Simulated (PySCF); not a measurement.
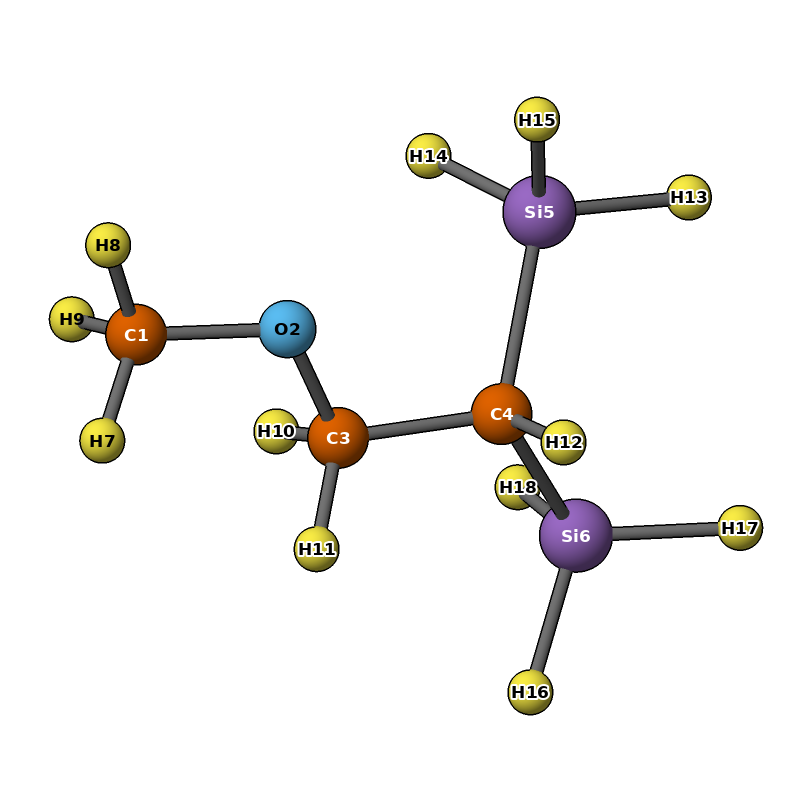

The questions are on ESP-fitted charges. The geometry was computed by an optimisation with PBE0-D3(BJ)/def2-SVP. No frequency run is at hand to confirm it as a minimum. Method: PBE0/pcSseg-1, gas phase (PySCF 2.14.0).

List the ESP-fitted charges.

```csv
atom,value (e)
C1,−0.21
O2,−0.23
C3,−0.01
C4,−0.30
Si5,0.31
Si6,0.28
H7,0.09
H8,0.13
H9,0.10
H10,0.09
H11,0.08
H12,0.15
H13,−0.10
H14,−0.07
H15,−0.08
H16,−0.09
H17,−0.07
H18,−0.08
```

Time and hardware: the PBE0/pcSseg-1 NMR shielding run behind this (18 atoms in its input) took 22 s of wall time on one thread (processor not recorded).
